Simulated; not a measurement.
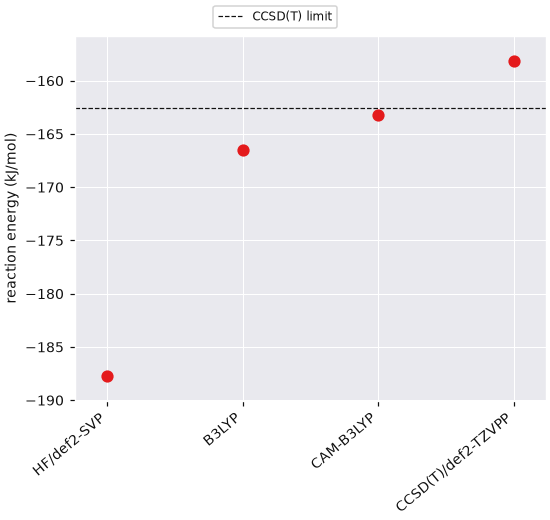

Electronic reaction energy of CH₇InN₂ ([CH3][In]([NH2])[NH2]) + HBr (Br) → InN₂H₄Br ([NH2][In]([NH2])[Br]) + CH₄ (C) (SMILES in brackets) at several levels (functionals in def2-TZVPP unless a basis is named), isolated molecules at PBE0-D4 triple-zeta geometries, minima by their frequencies, no zero-point or thermal terms. The line is frozen-core CCSD(T) at the basis limit (MP2 extrapolated from triple and quadruple zeta, plus CCSD(T) less MP2 in a smaller set). The distance of HF/def2-SVP and CCSD(T)/def2-TZVPP to the limit includes basis error. Core potentials past Kr. The limit lies 4.4 kJ/mol from CCSD(T)/def2-TZVPP, so the line itself is uncertain by a part of that.

Which level comes closest to the line (CCSD(T) limit), and which misses most?

Answer. Closest CAM-B3LYP (−163.3 kJ/mol), against −162.6 kJ/mol; farthest HF/def2-SVP (−187.7 kJ/mol).

What range do the values span, the line included?

Answer. From −187.7 kJ/mol (HF/def2-SVP) to −158.2 kJ/mol (CCSD(T)/def2-TZVPP).

Caveats: no scalar relativity up to krypton; outer-core shells are correlated without core-valence functions, which makes the correlated values less sure; spin-orbit coupling is left out, and with In it can shift these values.
